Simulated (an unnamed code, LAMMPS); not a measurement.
# Amorphous polyisobutylene (as short chains C22H46) at 640 K (136 atoms) in motion, part 2 of 2

Wanted: a short trajectory of amorphous polyisobutylene (as short chains C22H46) at 640 K (136 atoms) with its pair distributions.

unnamed code; Kohn-Sham DFT, revPBE+D4, PAW (set soft_2), plane waves.

The cell: 44 C and 92 H. The network of contacts between molecules at the start is that of the classical potential that made the cell. The density was typed from a rule of thumb and may lie off the real one at this temperature. The Brillouin zone is sampled at Γ only, in a cell whose shortest periodic width is 11 Å.

So far. Step 3 (Single point at the start): The r.m.s. force component of 1.2 eV/Å and the pressure of 2.9 GPa set the starting point.

### 4. Dynamics at 640 K

A Nosé–Hoover thermostat steers the temperature while disturbing the dynamics little. The time step is 0.5 fs, short enough for the stretching of bonds to hydrogen.

Input file input.yaml:

```yaml
crystal:
  lattice:
    - [11.42893, 0.0, 0.0]
    - [0.0, 11.42893, 0.0]
    - [0.0, 0.0, 11.42893]
  atoms:
    [... the 136 atom lines of step 3 ...]
kpoints:
  mp_grid: { grid: [1, 1, 1] }
hamiltonian:
  xc: revpbe
  dispersion: d4
scf:
  occupations: { method: gaussian, width: 0.05 }
output:
  forces: true
  stress: true
md:
  timestep: 0.5
  n_steps: 580
  ensemble: nvt_nose_hoover
  temperature: 640
  initial_velocities: maxwell_boltzmann
  seed: 7463
```

Launch:

```
$ dft run input.yaml --threads 4 --pin off --max-ram 8192MiB --backend cpu --events-out ev --progress --plain --runs-dir out
```

Numbers of over 12 decimals in the logs are rounded to 6 here.

The program printed:

```text
Warning: md: disabling space-group detection — thermal motion breaks the input geometry's symmetry, so no spatial operation reduces the k-mesh or symmetrises the density; time reversal is kept, so that k and −k are solved as one point where they differ and the mesh holds both, and exact exchange and, on two spinor components, a DFT+U term hold to it where the run has them: [...]
Warning: output.stress: scf.convergence.dr2_threshold = 1e-7 eV (the SCF's general default) is looser than the 1.08e-8 eV advised for a printed stress (1e-10 eV for each atom of the cell: 136, of which 108 are counted). What an SCF threshold leaves in a stress goes as its square root, and in the free energy as the threshold itself, and one threshold admits the most on a small cell: [...]
Engine: dft, aarch64-unknown-linux-gnu
Pseudopotentials: kind: paw
Pseudopotential: C, paw, valence charge 4, recommended cutoff 420 eV (normal), C.paw
Pseudopotential: H, paw, valence charge 1, recommended cutoff 420 eV (normal), H.paw
[... 5 lines on functional and potentials left out ...]
Crystal: 136 atoms, lattice volume = 1492.852 Å³
Basis set: ecut = 420 eV, 29039 PW (Γ), exchange–correlation on 160×160×160 points (8 copies of the dense FFT grid, shifted against one another)
Bands: 270, of which v1, the nominal top of the filled ones, is band 134 counted from 1 (133 counted from 0)
Symmetry: 1 space group operations
k-points: 1
[... 6 lines on functional and potentials left out ...]
Initial density: superposition of atomic densities (neutral atoms: chi_scale 0, normalization atom), corrected by the library's trained network
Initial wavefunctions: pseudopotential atomic-orbital guess
Functional: x = revpbe(κ = 1.245, μ = 0.219515), c = pbe(β = 0.066725)
SCF iter   1: F=—  HF=-12577.303537 eV  |F-HF|=—  |Δ(HF+E_count)|=         —  Δρ=5.95e-3  dr2=4.77e-1  ethr=1.77e-3  ⟨swp⟩=6.0  Hψ=1282  notcnv=0  defer=48
preconditioner: auto → Resta (q_TF=auto, 2.049 Å⁻¹)  ε∞=2.1  [insulator: Δε(μ)=5.238 eV  Ē_g=15.308 eV  σ=0.050 eV  W_gap=1.00  n_scr=202 (ndim 8)  ℏωp=15.7 eV  f_vac=0.347  D(μ)=0.00/eV (n_scr^D=0)  ε∞_Penn≈2.1]
SCF iter   2: F=—  HF=-12577.288309 eV  |F-HF|=—  |Δ(HF+E_count)|=   1.52e-2  Δρ=2.35e-3  dr2=1.01e-1  ethr=1.78e-4  ⟨swp⟩=3.0  Hψ=451  notcnv=0  defer=130
SCF iter   3: F=—  HF=-12577.317993 eV  |F-HF|=—  |Δ(HF+E_count)|=   2.97e-2  Δρ=8.55e-4  dr2=1.45e-2  ethr=3.75e-5  ⟨swp⟩=3.0  Hψ=268  notcnv=0  defer=130
SCF iter   4: F=—  HF=-12577.321560 eV  |F-HF|=—  |Δ(HF+E_count)|=   3.57e-3  Δρ=2.21e-4  dr2=1.08e-3  ethr=5.42e-6  ⟨swp⟩=3.0  Hψ=242  notcnv=0  defer=130
SCF iter   5: F=—  HF=-12577.319921 eV  |F-HF|=—  |Δ(HF+E_count)|=   1.64e-3  Δρ=9.47e-5  dr2=1.84e-4  ethr=4.05e-7  ⟨swp⟩=2.0  Hψ=280  notcnv=0  defer=130
[...]
md step    34: t =    17.00 fs  T =   573.5 K  F+E_penalty+E_count = -12576.14948462 eV  E_kin = 10.007564 eV  conserved = -12566.13721560 eV  P_inst = -2.7259 GPa  (4 SCF iters, 3 dispersion substeps)
[...]
md step   454: t =   227.00 fs  T =   661.8 K  F+E_penalty+E_count = -12576.57395156 eV  E_kin = 11.547929 eV  conserved = -12566.13239923 eV  P_inst = 1.3871 GPa  (4 SCF iters, 3 dispersion substeps)
md step   459: t =   229.50 fs  T =   718.6 K  F+E_penalty+E_count = -12577.55048229 eV  E_kin = 12.539562 eV  conserved = -12566.15107236 eV  P_inst = 0.4658 GPa  (4 SCF iters, 3 dispersion substeps)
md step   464: t =   232.00 fs  T =   655.6 K  F+E_penalty+E_count = -12576.39709874 eV  E_kin = 11.440859 eV  conserved = -12566.12891701 eV  P_inst = -0.2232 GPa  (4 SCF iters, 3 dispersion substeps)
md step   469: t =   234.50 fs  T =   714.3 K  F+E_penalty+E_count = -12577.41168688 eV  E_kin = 12.465120 eV  conserved = -12566.15138457 eV  P_inst = 0.2640 GPa  (4 SCF iters, 3 dispersion substeps)
[...]
Step cancelled. What follows is not a result of the run: it is the report of the last solve that finished, which converged after 4 SCF iterations.
Free energy (F): -12577.411687 eV
Harris-Foulkes:  -12577.411687 eV  (|F-HF|=1.81e-8)
Internal energy: -12577.411687 eV  (E = F + TS)
E sigma→0 (E₀):  -12577.411687 eV
Fermi energy:    0.221699 eV
--- Per-component energies (eV) ---
  E_band       = -2046.544961
  E_kinetic    = 5290.108779
  E_local      = -22093.444782  (includes V_loc(G=0)·N_el)
  E_nonlocal   = 1317.269657
  E_hartree    = 8747.742134
  E_xc         = -2969.503206
  E_vxc        = -3709.738502  (∫ρ·V_xc dr)
  E_paw        = -4456.618318  (= ΣΔE_a)
  E_vpaw       = -346.096440  (= ΣTr[D̂ρ^β])
  E_aug_tail   = -0.126676  (compensation charges beyond the density's cutoff)
  E_ewald      = 1602.616106
  E_disp       = -14.942011  (pairwise vdW)
  E_core_change = -0.513370  (= ΣΔE_core)
  E_smearing   = -0.000000  (= −TS)
  E_closure    = 0.000000  (closes the sum)
  Σ components = -12577.411687   (vs F -12577.411687, Δ=0.00e0)
--- Forces (eV/Å), atoms counted from 1 ---
  atom   1  C     -1.36784646     1.26911272     1.64387558
  atom   2  C     -1.92598044    -0.01847483     0.18585487
  atom   3  C     -0.16930197    -1.05016094    -0.13762172
  atom   4  C     -0.82858589    -2.67180485    -0.17562664
  atom   5  C      0.89754859     0.91429044    -1.22289044
  atom   6  C      1.45013483    -1.42405625    -2.88609717
  atom   7  C     -1.48482830     0.67682631     1.26400304
  atom   8  C     -0.30785413     0.05040613    -1.30836470
[...]
atom  13  C     -0.21714674    -0.41412023     0.38569508
  atom  14  C      0.54673790     0.95038485    -0.07367762
[...]
atom 135  H     -0.84223769    -0.76260856     1.09947161
  atom 136  H      1.49366553     0.18987563    -0.26904168
  max |Σ_I F_I| component: 3.54e-5 eV/Å
--- Stress (GPa, compression-positive) ---
       -0.337661      -1.130330      -0.185698
       -1.130330      -1.558669       0.462005
       -0.185698       0.462006      -0.007172
  P = ⅓ Tr σ = -0.6345 GPa (-6.345 kbar)
End of that report.
Error: SIGTERM received: cancelled by the caller after 1 completed SCF iterations
```

Wall time 44 min (4 threads of Arm Neoverse V2, shared host); peak memory 1.6 GiB.

The walk was cut short by its limit. What follows describes the steps that were made.

Rows from the run:

```
time (fs)  T (K)  potential (meV/atom)  conserved (meV/atom)
      0.0    640                   0.0                  0.00
     15.5    581                   7.6                  0.07
     31.5    629                   1.4                 -0.01
     47.0    671                  -3.9                 -0.05
     62.5    597                   5.9                  0.08
     78.0    646                  -0.3                  0.04
     94.0    673                  -3.6                  0.02
    109.5    632                   1.9                  0.09
    125.0    621                   3.7                  0.06
    140.5    643                   1.4                  0.02
    156.5    684                  -3.2                 -0.04
    172.0    608                   7.4                  0.08
    187.5    607                   8.8                  0.14
    203.0    692                  -0.7                  0.07
    219.0    696                   0.2                  0.00
    234.5    714                  -0.7                  0.00
```

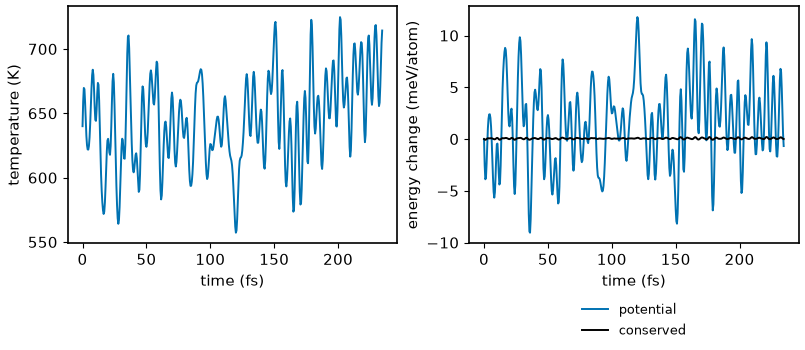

Temperature and energies against time.

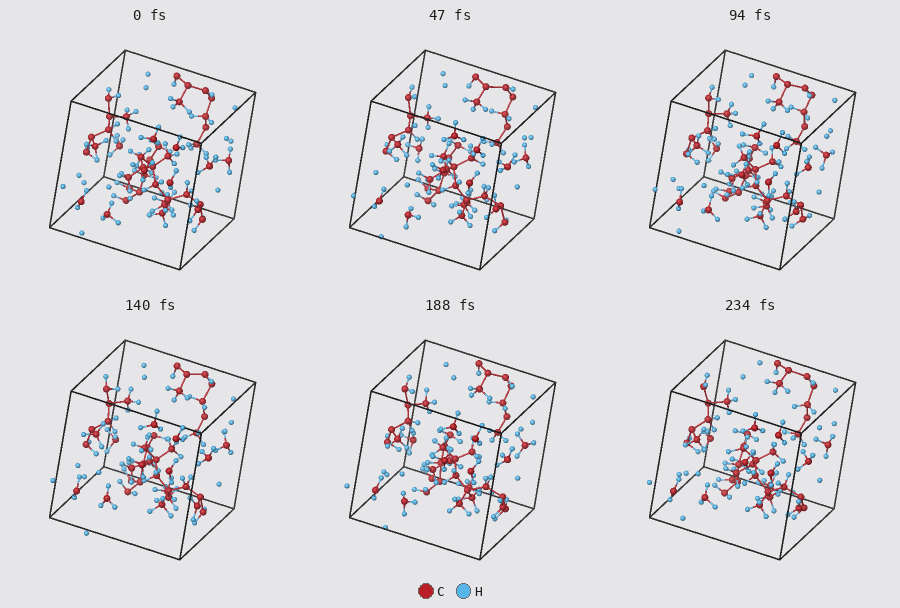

6 frames of the run. Bonds to atoms that aren't drawn are left out.

Mean square displacement from the first frame to the last: C 0.44 Å², H 0.93 Å².

The mean square displacement by time lag:

```
time lag (fs)  C (Å²)  H (Å²)
          0.5  3.4e-5  4.1e-4
         15.0  0.0186   0.128
         24.5  0.0321   0.183
         39.5  0.0568   0.347
         54.0  0.0822   0.475
         63.5  0.0966   0.535
         78.5   0.118   0.605
         93.0   0.143   0.674
        102.5   0.163   0.727
        117.5   0.196   0.808
```

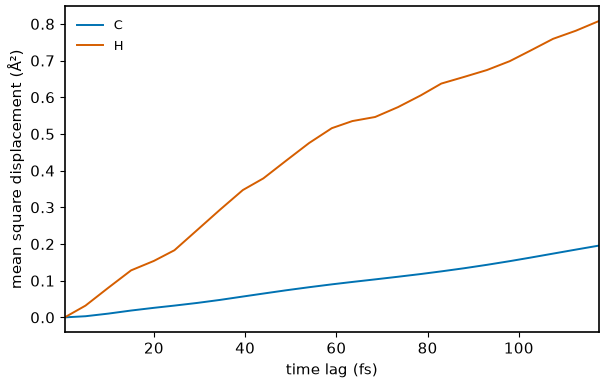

Mean square displacement against time lag.

The drift taken off is the plain mean over atoms, not the centre of mass, so with hydrogen in the cell the heavy atoms' values at short lags are too large.

Over the second half of 234 fs the temperature averages 654 K with swings of 37 K r.m.s. The conserved energy stays within 0.20 meV/atom. From first frame to last H has the largest mean square displacement, 0.93 Å² at the end; the farthest move is 2.13 Å. The run spans 0.23 ps, too short for its means to be equilibrium values.

### 5. Structure statistics late in the run

The g(r) is a mean over the second half; what follows it is taken at the last frame.

Bonds before and after, by the cutoffs listed below:

```
pair  bonds before  bonds after  mean before (Å)  mean after (Å)  spread before (Å)  spread after (Å)
 H-C            92           92            1.093           1.111              0.043             0.040
 C-C            42           42            1.532           1.555              0.042             0.054
```

Density 0.691 g/cm³, 10.98 Å³ an atom.

Mean of 14 frames. g(r), total and by pair (bins of 0.2 Å):

```
r (Å)  total   H-H    H-C   C-C
 0.90   0.02  0.00   0.04  0.00
 1.10   4.73  0.00  10.80  0.00
 1.30   0.10  0.00   0.22  0.00
 1.50   0.90  0.12   0.00  8.00
 1.70   1.34  2.36   0.00  2.55
 1.90   0.79  1.65   0.08  0.00
 2.10   1.17  0.73   1.91  0.00
 2.30   1.24  1.05   1.64  0.44
 2.50   1.42  1.06   1.27  3.62
 2.70   1.44  1.02   1.74  2.10
 2.90   1.11  0.91   1.48  0.39
 3.10   0.93  0.84   1.06  0.74
 3.30   0.93  0.81   1.00  1.17
 3.50   1.25  1.23   1.37  0.93
 3.70   0.97  1.38   0.67  0.48
 3.90   0.90  1.21   0.60  0.79
 4.10   0.91  1.02   0.87  0.58
 4.30   0.93  0.96   1.01  0.45
 4.50   0.93  0.87   1.00  0.84
 4.70   0.92  0.90   0.92  0.98
 4.90   0.95  0.94   0.96  0.96
 5.10   0.96  1.02   0.93  0.81
 5.30   0.92  0.99   0.91  0.69
 5.50   0.94  0.96   0.95  0.83
```

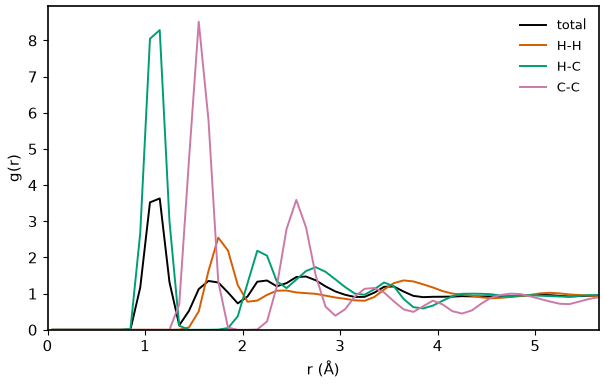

Pair distribution functions, lightly smoothed.

Bonds by pair of elements; cutoffs follow the first minimum of g(r), held within bounds set by covalent radii, and pairs that aren't listed don't count as bonded:

```
pair A-B  cutoff (Å)  bonds  mean length (Å)  spread (Å)  shortest (Å)  B about A  A about B
     H-C        1.34     92             1.11        0.04          1.02          1       2.09
     C-C        1.85     42             1.55       0.054          1.45       1.91       1.91
```

How many atoms have how many bonded neighbours:

```
element  mean   1   4
      C     4   0  44
      H     1  92   0
```

Bond angles, per cent of each kind in bins of 5°:

```
angle (°)  C-C-H  H-C-H  C-C-C
    90–95    2.7    4.9    0.0
   95–100    8.0   11.0    2.9
  100–105   16.1   23.2   12.9
  105–110   28.6   25.6   34.3
  110–115   29.5   26.8   27.1
  115–120    9.8    3.7   10.0
  120–125    3.6    4.9    0.0
  125–130    1.8    0.0    8.6
  130–135    0.0    0.0    4.3
```

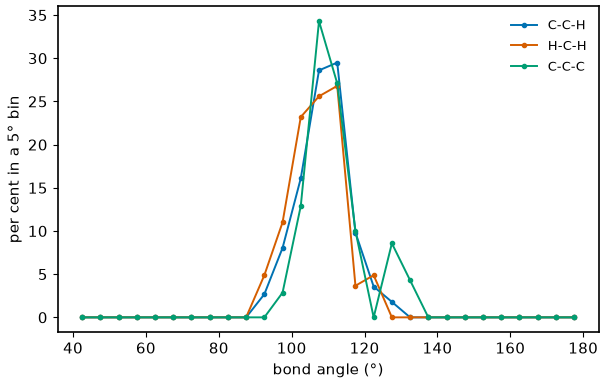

Distributions of the most common bond angles.

Bond angles (no mean is given where the spread exceeds 20°):

```
angle  count  mean (°)  spread (°)
C-C-H    112       109         6.9
H-C-H     82       107         6.9
C-C-C     70       112         8.1
```

Counting bonds as in the table, all C atoms have 4 and all H atoms have 1 bonded neighbour. The C-C-H angle averages 109° with a spread of 7°.

### 6. Summary of results

| Quantity | Value |
| --- | --- |
| mean temperature, second half | 653.7 K |
| temperature swing, second half | 36.55 K |
| mean pressure, second half | 0.1983 GPa |
| slope of the conserved energy against time, by least squares | 0.1675 meV/atom/ps |
| wall time of the 2 DFT runs | 44 min |

What this shows: Over the second half of 234 fs the temperature averages 654 K with swings of 37 K r.m.s. The conserved energy stays within 0.20 meV/atom. The run spans 0.23 ps, too short for its means to be equilibrium values. Counting bonds as in the table, all C atoms have 4 and all H atoms have 1 bonded neighbour.

**Limits.** The force components of 1.2 eV/Å r.m.s. hold both thermal displacement and the mismatch between the potential that made the cell and DFT, above all in bond lengths inside molecules. The network of contacts between molecules at the start is that of the classical potential that made the cell; DFT moved the atoms only locally, and no bond changed. The pressure of 2.9 GPa is that of one thermal frame at a volume set beforehand, without the kinetic term and with the strain of bonds inside molecules.

[Logs are printed without paths, hosts, clocks, repeated set-up lines and the standing remarks that a program may print on its own settings, such as how far it seeks lower states.]

[Hosts, paths, dates, database ids (printed as entryN), source tags and the programs' standing remarks are cut or masked in the printed files.]
